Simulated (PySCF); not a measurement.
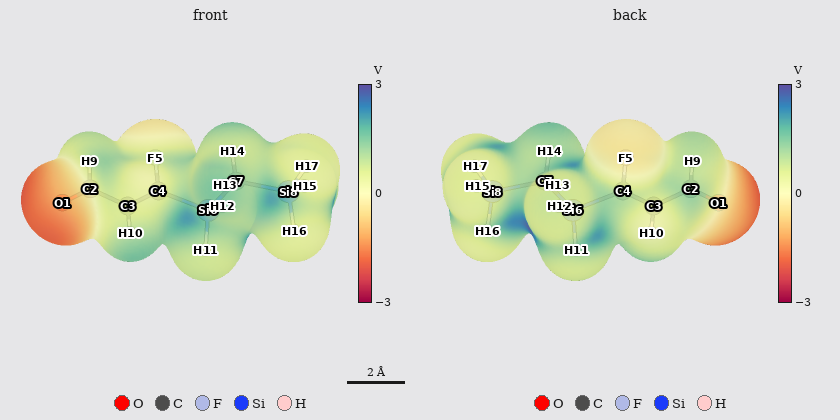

C4H9FOSi2. The molecular electrostatic potential painted on the density surface at 0.004 e/bohr³, seen from the front and from behind; the colour scale runs from red (negative) to blue (positive).

Geometry: GFN2-xTB.

Theory: wB97X-D/def2-SVPD, SCF density, gas phase (PySCF).

Input

```
{"job": {"kind": "uv", "xc": "wB97X-D", "basis": "def2-SVPD", "nstates": 8, "ntriplets": 3}, "charge": 0, "multiplicity": 1}
O      4.721017     0.402264    -0.546072
C      3.773572     0.172794     0.163991
C      2.441543    -0.174711    -0.320262
C      1.392973    -0.442126     0.465035
F      1.557695    -0.385869     1.804451
Si    -0.389389    -0.875098    -0.057143
C     -1.452262     0.657466     0.277149
Si    -3.323053     0.406511     0.017768
H      3.860247     0.211262     1.265682
H      2.305300    -0.220992    -1.389574
H     -0.332360    -1.226246    -1.476344
H     -0.784668    -2.015329     0.771772
H     -1.116583     1.471970    -0.366688
H     -1.281501     0.993406     1.301022
H     -3.794308    -0.674508     0.883377
H     -3.565126     0.060684    -1.383115
H     -4.020096     1.650552     0.352159
```

Run with:

```sh
OMP_NUM_THREADS=1 python probes_run.py task.json out
```

Which sites attract a positive test charge, and which a negative one?

A positive charge is drawn to the negative regions and a negative charge to the positive ones. The most negative region (about −1.9 V) lies over O1, the most positive (about +2.6 V) over Si6. O1 is a likely acceptor of a hydrogen bond.

What dipole moment does the calculation give?

Its dipole moment is 3.92 D.

The TDDFT wB97X-D/def2-SVPD run behind this (17 atoms in its input) took 2.4 min of wall time on one thread of Arm Neoverse N1, with a peak memory of 1.1 GiB. The host was shared with other jobs.
